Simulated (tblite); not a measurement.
Frequency calculation of C6H11N2PSi

- system: C6H11N2PSi
- method: GFN2-xTB harmonic vibrations, gas phase (tblite 0.8.0)

It belongs to a series of runs on one base structure; here: H on Si replaced by PH2.

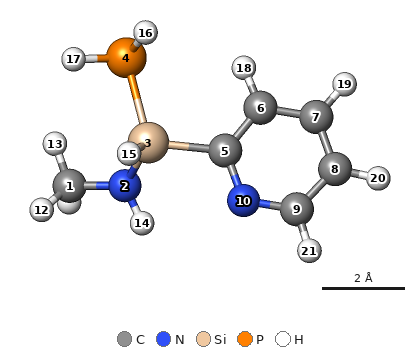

Fig. 1: The structure (ball-and-stick view, seen at a tilt; atoms are numbered from 1 in the order of the input).

## Input file
```
{"job": {"kind": "ir", "xc": "GFN2-xTB", "basis": "xTB"}, "charge": 0, "multiplicity": 1}
C     -3.264768    -1.000769    -0.165314
N     -1.840156    -0.926381     0.056781
Si    -1.000667     0.501146     0.510046
P     -1.597731     2.067487    -0.989029
C      0.826588     0.080095     0.269138
C      1.646499     0.751687    -0.629194
C      2.974093     0.379428    -0.750792
C      3.442966    -0.658261     0.038647
C      2.550671    -1.270996     0.906231
N      1.284421    -0.916195     1.022304
H     -3.493418    -1.826436    -0.840846
H     -3.830264    -1.140636     0.762186
H     -3.591969    -0.071950    -0.631654
H     -1.462543    -1.794344     0.407674
H     -1.197142     0.971453     1.900163
H     -0.890178     3.086473    -0.376083
H     -2.765380     2.423079    -0.341811
H      1.233476     1.551948    -1.228546
H      3.630334     0.884634    -1.445927
H      4.469857    -0.985820    -0.017476
H      2.866392    -2.088698     1.543028
```

The first line tells a small driver script what to run in tblite; the rest is the geometry in Å.

Launched with:
```bash
OMP_NUM_THREADS=1 python <driver script> task.json out
```

## The program's output
```
mode    cm-1     km/mol
  1      -3.1      1.64
  2      62.8      0.36
  3      73.6      0.98
  4      80.4      4.12
  5     140.4      0.97
  6     156.1      3.01
  7     166.9      3.15
  8     206.5     11.35
  9     217.0      3.77
 10     294.3      0.77
 11     351.2      3.41
 12     388.6      5.83
 13     424.0     27.16
 14     486.1     39.67
 15     532.3     88.08
 16     596.5     12.27
 17     621.4    242.61
 18     638.7    129.08
 19     681.5     12.26
 20     694.1      7.17
 21     706.5      1.46
 22     731.2     87.03
 23     748.3     12.10
 24     819.1    107.55
 25     894.0      0.12
 26     917.3      0.65
 27     935.3      0.10
 28    1001.7      9.58
 29    1060.3     35.69
 30    1094.6      4.07
 31    1107.4      2.41
 32    1121.0      5.17
 33    1156.5     63.06
 34    1157.1     27.97
 35    1166.2      1.35
 36    1175.8     12.18
 37    1244.7      4.62
 38    1274.5      6.10
 39    1349.0     83.08
 40    1397.6      4.38
 41    1418.4      0.78
 42    1435.7      6.95
 43    1484.7      2.96
 44    1497.3      2.16
 45    1556.4     10.22
 46    1574.5     19.27
 47    2085.1    298.59
 48    2302.2    108.39
 49    2387.7    168.50
 50    2916.0     72.77
 51    2984.0     45.79
 52    3007.3     30.21
 53    3041.4     48.80
 54    3050.1     36.56
 55    3065.5     46.37
 56    3088.6     59.80
 57    3435.6      4.98
```

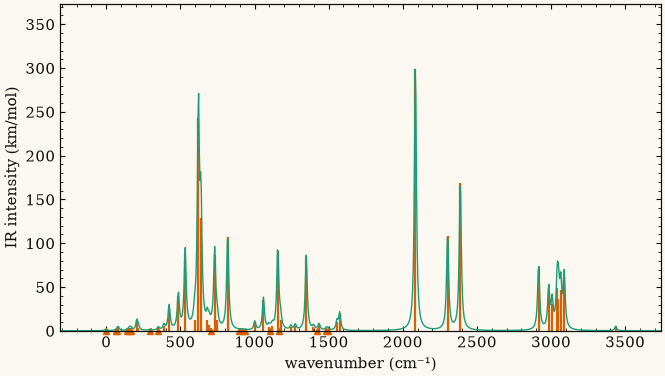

Fig. 2: Harmonic infrared spectrum, unscaled: sticks (degenerate modes added up, dark ones marked on the axis) with a Lorentzian envelope of 16 cm⁻¹ full width, scaled to the tallest stick. 57 modes from 3i to 3436 cm⁻¹, none imaginary beyond the noise of the force constants (under 8i cm⁻¹). The strongest line is at 2085 cm⁻¹ (299 km/mol).

## Results in brief

```json
{"quantity": "outcome", "value": "converged"}
{"quantity": "total energy", "value": "−776.5170 eV"}
{"quantity": "zero-point energy", "value": "97.4980 kcal/mol"}
{"quantity": "hardware", "value": "1 CPU thread, shared host"}
{"quantity": "wall time", "value": "1.2 s"}
{"quantity": "peak memory", "value": "0.18 GiB"}
```

Hardware: one thread of Arm Neoverse V1. The machine was shared with other jobs.
